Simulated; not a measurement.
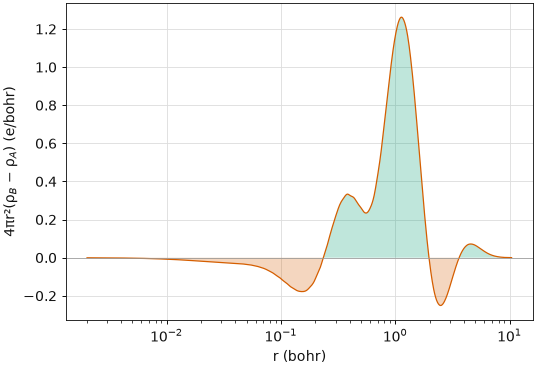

Two charge states of manganese were computed: Mn in [Ar] 3d5 4s2; Mn⁺ in [Ar] 3d3 4s2 4p1. All numbers are computed, not measured: scalar-relativistic Kohn-Sham, r2SCAN, spin-unpolarised, spherical densities, finite nucleus (the in-house radial solver).

The plot shows the radial density of run B less that of run A; on the logarithmic r axis, areas aren't charges.

Which run is A and which is B? Where does the charge move?

Answer. A is Mn⁺ in [Ar] 3d3 4s2 4p1; B is Mn in [Ar] 3d5 4s2. B holds 1.3 electrons more than A where the difference is positive (most at r = 1.1 bohr) and 0.26 electrons fewer where it is negative (most at r = 2.5 bohr), a net change of +1. The energy of B less that of A is −28.0 eV.

Run times: two timed runs behind this took 0.06 s of wall time each, on one thread (processor not recorded).
